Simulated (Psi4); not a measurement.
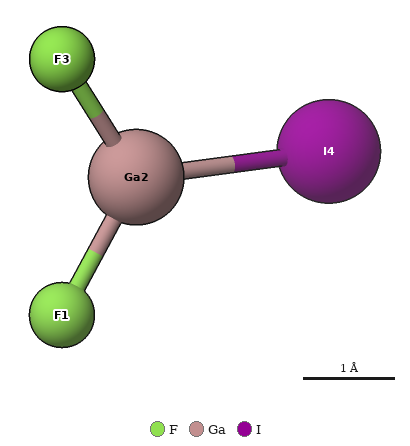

*The input geometry (ball-and-stick view, seen at a tilt; atoms are numbered from 1 in the order of the input). Sticks mark near contacts.*

Bond lengths as drawn: F–Ga 1.73 Å and Ga–I 2.43 Å.

# Run report: GaIF₂, property calculation

The run: property calculation of GaIF₂, SMILES [F][Ga]([F])[I]. Method and program: PBE0/def2-TZVPP, RKS, dispersion D4, core potentials def2 (Psi4 1.11).

The geometry was optimised with PBE0/def2-TZVP.

Output:
```
Psi4 1.11 release

   => Loading Basis Set <=

    Name: DEF2-TZVPP
    Role: ORBITAL
    Keyword: BASIS

    !!!  WARNING: ECP capability is in beta. Please check occupations closely.  !!!

   => PBE0-D4(BJ,EEQ)ATM: Empirical Dispersion <=

        a1 =       0.400856
        a2 =       5.029288
       alp =      16.000000
        s6 =       1.000000
        s8 =       1.200655
        s9 =       1.000000
        ga =       3.000000
        gc =       2.000000
        wf =       6.000000

         ---------------------------------------------------------
                                   SCF
                              RKS Reference
                        2 Threads,   3147 MiB Core
         ---------------------------------------------------------

  ==> Geometry <==

    Molecular point group: c1
    Full point group: C1

    Geometry (in Angstrom), charge = 0, multiplicity = 1:

       Center              X                  Y                   Z               Mass
    ------------   -----------------  -----------------  -----------------  -----------------
         F           -0.310968517329    -0.978633134548     2.345799643493    18.998403162730
         GA           0.507278482671    -0.598786134548     0.864655643493    68.925573500000
         F            2.140527482671    -1.174458134548     0.770997643493    18.998403162730
         I           -0.549414517329     0.647549865452    -0.936224356507   126.904471900000

  Running in c1 symmetry.

  Rotational constants: A =      0.20809  B =      0.03626  C =      0.03088 [cm^-1]
  Rotational constants: A =   6238.40009  B =   1087.19414  C =    925.84354 [MHz]
  Nuclear repulsion =  418.473862393644140

  Charge       = 0
  Multiplicity = 1
  Electrons    = 74
  Nalpha       = 37
  Nbeta        = 37

  ==> Algorithm <==

  SCF Algorithm Type is DF.
  DIIS enabled.
  MOM disabled.
  Fractional occupation disabled.
  Guess Type is SAD.
  Energy threshold   = 1.00e-06
  Density threshold  = 1.00e-06
  Integral threshold = 1.00e-12

  ==> Primary Basis <==

  Basis Set: DEF2-TZVPP
    Blend: DEF2-TZVPP
    Number of shells: 54
    Number of basis functions: 160
    Number of Cartesian functions: 186
    Spherical Harmonics?: true
    Max angular momentum: 3

  Core potential: DEF2-TZVPP
    Number of shells: 4
    Number of ECP primitives: 29
    Number of ECP core electrons: 28
    Max angular momentum: 3

  ==> DFT Potential <==

   => LibXC <=

    Version 7.1.2

   => Composite Functional: PBE0-D4BJEEQATM <=

    PBE0-d4bjeeqatm Hyb-GGA Exchange-Correlation Functional

    Deriv               =              1
    GGA                 =           TRUE
    Meta                =          FALSE

    Exchange Hybrid     =           TRUE
    MP2 Hybrid          =          FALSE

   => Exchange Functionals <=

    0.7500   Perdew, Burke & Ernzerhof

   => Exact (HF) Exchange <=

    0.2500               HF

   => Correlation Functionals <=

    1.0000   Perdew, Burke & Ernzerhof

   => LibXC Density Thresholds  <==

    XC_HYB_GGA_XC_PBEH:  1.00E-15

   => Molecular Quadrature <=

    Radial Scheme          =       TREUTLER
    Pruning Scheme         =           NONE
    Nuclear Scheme         =       TREUTLER

    Blocking Scheme        =         OCTREE
    BS radius alpha        =              1
    Pruning alpha          =              1
    Radial Points          =             99
    Spherical Points       =            590
    Total Points           =         220019
    Total Blocks           =           1688
    Max Points             =            256
    Max Functions          =            146
    Weights Tolerance      =       1.00E-15

   => Loading Basis Set <=

    Name: (DEF2-TZVPP AUX)
    Role: JKFIT
    Keyword: DF_BASIS_SCF

  ==> Integral Setup <==

  DFHelper Memory: AOs need 0.121 GiB; user supplied 1.641 GiB.
  SCF_SUBTYPE=INCORE selected. In-core MEM_DF algorithm will be used.
  Using in-core AOs.

  ==> MemDFJK: Density-Fitted J/K Matrices <==

    J tasked:                   Yes
    K tasked:                   Yes
    wK tasked:                   No
    Memory [MiB]:              1680
    Algorithm:                 Core
    Schwarz Cutoff:           1E-12
    Mask sparsity (%):       8.7812
    Fitting Condition:        1E-10

   => Auxiliary Basis Set <=

  Basis Set: (DEF2-TZVPP AUX)
    Blend: DEF2-UNIVERSAL-JKFIT
    Number of shells: 156
    Number of basis functions: 638
    Number of Cartesian functions: 866
    Spherical Harmonics?: true
    Max angular momentum: 5

  Cached 100.0% of DFT collocation blocks in 0.664 [GiB].

  Minimum eigenvalue in the overlap matrix is 4.2279469352E-03.
  Reciprocal condition number of the overlap matrix is 9.7607952092E-04.
    Using symmetric orthogonalization.

  ==> Pre-Iterations <==

  SCF Guess: Superposition of Atomic Densities via on-the-fly atomic UHF (no occupation information).

   -------------------------
    Irrep   Nso     Nmo
   -------------------------
     A        160     160
   -------------------------
    Total     160     160
   -------------------------

  ==> Iterations <==

                           Total Energy        Delta E     RMS |[F,P]|

   @DF-RKS iter SAD: -2416.28815735375110   -2.41629e+03   0.00000e+00
   @DF-RKS iter   1: -2420.14810111403631   -3.85994e+00   2.03371e-02 DIIS/ADIIS
   @DF-RKS iter   2: -2377.52300902148045    4.26251e+01   7.27043e-02 DIIS/ADIIS
   @DF-RKS iter   3: -2421.43735961372704   -4.39144e+01   1.33745e-02 DIIS/ADIIS
   @DF-RKS iter   4: -2422.02869720612262   -5.91338e-01   1.34646e-03 DIIS/ADIIS
   @DF-RKS iter   5: -2422.04025620657785   -1.15590e-02   1.13929e-03 DIIS/ADIIS
   @DF-RKS iter   6: -2422.05185129168467   -1.15951e-02   1.97102e-04 DIIS/ADIIS
   @DF-RKS iter   7: -2422.05222977935546   -3.78488e-04   8.94526e-05 DIIS
   @DF-RKS iter   8: -2422.05228312981444   -5.33505e-05   1.36438e-05 DIIS
   @DF-RKS iter   9: -2422.05228438650875   -1.25669e-06   4.38924e-06 DIIS
   @DF-RKS iter  10: -2422.05228452546135   -1.38953e-07   3.22627e-07 DIIS
  Energy and wave function converged.

  ==> Post-Iterations <==

   Electrons on quadrature grid:
      Ntotal   =   73.9999984150 ; deviation = -1.585e-06

    Orbital Energies [Eh]
    ---------------------

    Doubly Occupied:

       1A   -372.967268     2A    -46.108922     3A    -40.824973
       4A    -40.820392     5A    -40.819360     6A    -24.750205
       7A    -24.750186     8A     -6.933176     9A     -5.629007
      10A     -4.945918    11A     -4.937904    12A     -4.936837
      13A     -3.903096    14A     -3.893585    15A     -3.891574
      16A     -1.973260    17A     -1.970516    18A     -1.969608
      19A     -1.962577    20A     -1.962551    21A     -1.193638
      22A     -1.188705    23A     -0.927912    24A     -0.926355
      25A     -0.925291    26A     -0.918614    27A     -0.912837
      28A     -0.742715    29A     -0.522205    30A     -0.461100
      31A     -0.442112    32A     -0.439277    33A     -0.422125
      34A     -0.416313    35A     -0.380910    36A     -0.321941
      37A     -0.316100

    Virtual:

      38A     -0.084285    39A     -0.048699    40A      0.039113
      41A      0.060531    42A      0.088603    43A      0.142399
      44A      0.145573    45A      0.149594    46A      0.156456
      47A      0.166209    48A      0.194297    49A      0.226775
      50A      0.234792    51A      0.241937    52A      0.278298
      53A      0.281550    54A      0.347604    55A      0.376866
      56A      0.392638    57A      0.402559    58A      0.460733
      59A      0.580958    60A      0.616818    61A      0.636869
      62A      0.654007    63A      0.658546    64A      0.700466
      65A      0.709006    66A      0.713890    67A      0.771389
      68A      0.772833    69A      0.786214    70A      0.830518
      71A      0.845756    72A      0.846090    73A      0.862316
      74A      0.884032    75A      0.898770    76A      0.930194
      77A      0.956533    78A      0.972546    79A      0.986811
      80A      0.988070    81A      1.051252    82A      1.105127
      83A      1.109338    84A      1.123121    85A      1.178806
      86A      1.234366    87A      1.259659    88A      1.308074
      89A      1.365257    90A      1.371911    91A      1.407190
      92A      1.430004    93A      1.481386    94A      1.606942
      95A      1.993152    96A      2.051293    97A      2.074699
      98A      2.088171    99A      2.125896   100A      2.199005
     101A      2.222297   102A      2.265663   103A      2.292453
     104A      2.328743   105A      2.405011   106A      2.431654
     107A      2.551734   108A      2.585837   109A      2.679809
     110A      3.031687   111A      3.031764   112A      3.042467
     113A      3.049938   114A      3.083894   115A      3.136557
     116A      3.157601   117A      3.250616   118A      3.306822
     119A      3.335268   120A      3.403697   121A      3.465317
     122A      3.465826   123A      3.498694   124A      3.899636
     125A      3.913257   126A      4.097619   127A      4.256251
     128A      4.321185   129A      5.255594   130A      6.886149
     131A      6.893259   132A      6.898378   133A      6.899795
     134A      6.901061   135A      6.903913   136A      6.904813
     137A      6.909441   138A      6.917620   139A      6.922671
     140A      6.926542   141A      6.945961   142A      6.976200
     143A      6.992904   144A      8.301519   145A      8.327402
     146A      8.338211   147A      8.348193   148A      8.522826
     149A      8.545182   150A      8.568747   151A      8.652574
     152A      8.814834   153A      8.849086   154A     34.482389
     155A     34.493564   156A     34.607905   157A     42.782778
     158A     56.871814   159A     56.951913   160A    118.148621

    Final Occupation by Irrep:
              A
    DOCC [    37 ]
    NA   [    37 ]
    NB   [    37 ]

  @DF-RKS Final Energy: -2422.05228452546135

   => Energetics <=

    Nuclear Repulsion Energy =            418.4738623936441400
    One-Electron Energy =               -4315.6673855654980798
    Two-Electron Energy =                1564.3672687851435512
    DFT Exchange-Correlation Energy =     -89.2229457056419335
    Empirical Dispersion Energy =          -0.0030844331088519
    VV10 Nonlocal Energy =                  0.0000000000000000
    Total Energy =                      -2422.0522845254613458

Computation Completed

Properties will be evaluated at   0.000000,   0.000000,   0.000000 [a0]

Properties computed using the SCF density matrix

 Multipole Moments:

 ------------------------------------------------------------------------------------
     Multipole            Electronic (a.u.)      Nuclear  (a.u.)        Total (a.u.)
 ------------------------------------------------------------------------------------

 L = 1.  Multiply by 2.5417464519 to convert [e a0] to [Debye]
 Dipole X            :        -35.2403328           34.8773536           -0.3629792
 Dipole Y            :         41.5280483          -41.1042738            0.4237745
 Dipole Z            :        -60.0491708           59.4316818           -0.6174890
 Magnitude           :                                                    0.8322448

 ------------------------------------------------------------------------------------

	total time  =         26 seconds =       0.43 minutes

Properties will be evaluated at   0.000000,   0.000000,   0.000000 [a0]

Properties computed using the PBE0-D4 density matrix

 Multipole Moments:

 ------------------------------------------------------------------------------------
     Multipole            Electronic (a.u.)      Nuclear  (a.u.)        Total (a.u.)
 ------------------------------------------------------------------------------------

 L = 1.  Multiply by 2.5417464519 to convert [e a0] to [Debye]
 Dipole X            :        -35.2403328           34.8773536           -0.3629792
 Dipole Y            :         41.5280483          -41.1042738            0.4237745
 Dipole Z            :        -60.0491708           59.4316818           -0.6174890
 Magnitude           :                                                    0.8322448

 ------------------------------------------------------------------------------------
  Mulliken Charges: (a.u.)
   Center  Symbol    Alpha    Beta     Spin     Total
       1     F     4.67285  4.67285  0.00000 -0.34570
       2    GA    15.08470 15.08470  0.00000  0.83061
       3     F     4.67286  4.67286  0.00000 -0.34572
       4     I    12.56960 12.56960  0.00000 -0.13919

   Total alpha = 37.00000, Total beta = 37.00000, Total charge = -0.00000

  Lowdin Charges: (a.u.)
   Center  Symbol    Alpha    Beta     Spin     Total
       1     F     4.54845  4.54845  0.00000 -0.09691
       2    GA    15.54803 15.54803  0.00000 -0.09606
       3     F     4.54847  4.54847  0.00000 -0.09693
       4     I    12.35505 12.35505  0.00000  0.28990

  Total alpha = 37.00000, Total beta = 37.00000, Total charge = -0.00000

  Wiberg Bond Indices using Orthogonal Lowdin Orbitals:

  Irrep: 1 Size: 4 x 4

                 1                   2                   3                   4

    1     0.00000000000000     1.56007296089956     0.03409391136261     0.05919090572688
    2     1.56007296089956     0.00000000000000     1.56002405268033     1.91021911435109
    3     0.03409391136261     1.56002405268033     0.00000000000000     0.05920810209011
    4     0.05919090572688     1.91021911435109     0.05920810209011     0.00000000000000

  Atomic Valences:

 #  #
 Irrep: 1
      1:    1.653357777989043
      2:    5.030316127930978
      3:    1.653326066133044
      4:    2.028618122168071

    Psi4 run time: 0:00:26.61
```

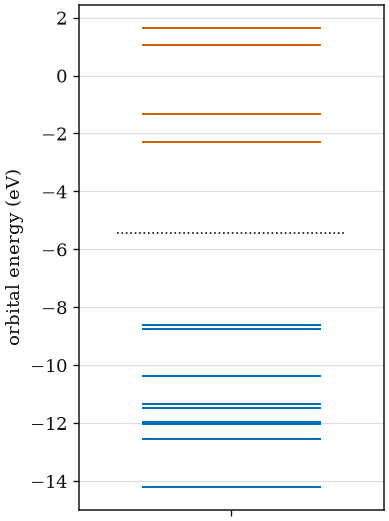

*Orbital energies near the frontier; the dotted line parts filled from empty levels, and levels within 0.02 eV of each other stand side by side.*

Highest filled −8.60 eV, lowest empty −2.29 eV, 6.31 eV apart.

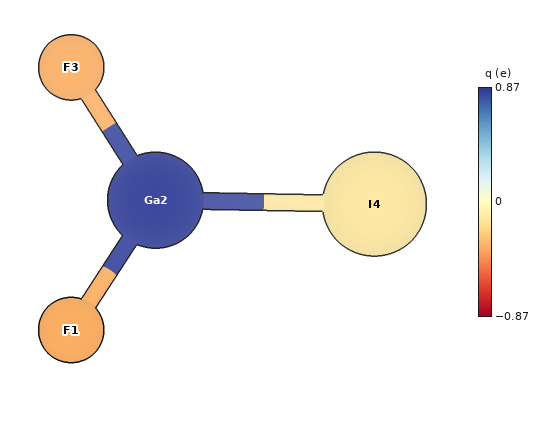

*Mulliken charges, as the colour of each atom (ball-and-stick view, seen on its broad side; atoms are numbered from 1 in the order of the input).*

By element: F −0.35, Ga +0.83 and I −0.14 e.

This output came from the following input.

Input file (job.in):
```
memory 3300 mb

molecule {
  0 1
  F     -0.745365    -0.469671     1.584015
  Ga     0.072882    -0.089824     0.102871
  F      1.706131    -0.665496     0.009213
  I     -0.983811     1.156512    -1.698009
  symmetry c1
}

set {
  scf_type             df
  dft_radial_points    99
  dft_spherical_points 590
}

e, wfn = energy('pbe0-d4/def2-TZVPP', return_wfn=True)
oeprop(wfn, 'DIPOLE', 'MULLIKEN_CHARGES', 'LOWDIN_CHARGES', 'WIBERG_LOWDIN_INDICES', title='PBE0-D4')
```

Command:
```bash
psi4 -n 2 job.in job.out
```

Results in brief:

- outcome: converged
- total energy: −2422.052285 hartree
- dispersion energy: −0.003084 hartree
- basis functions: 160
- HOMO: −8.60 eV
- LUMO: −2.29 eV
- dipole moment: 2.12 D
- hardware: 2 threads of Intel Xeon @ 2.50GHz (Skylake/Cascade Lake), 189 GiB of memory available, shared host
- wall time: 29 s (CPU time 56 s)
- peak memory: 1.1 GiB
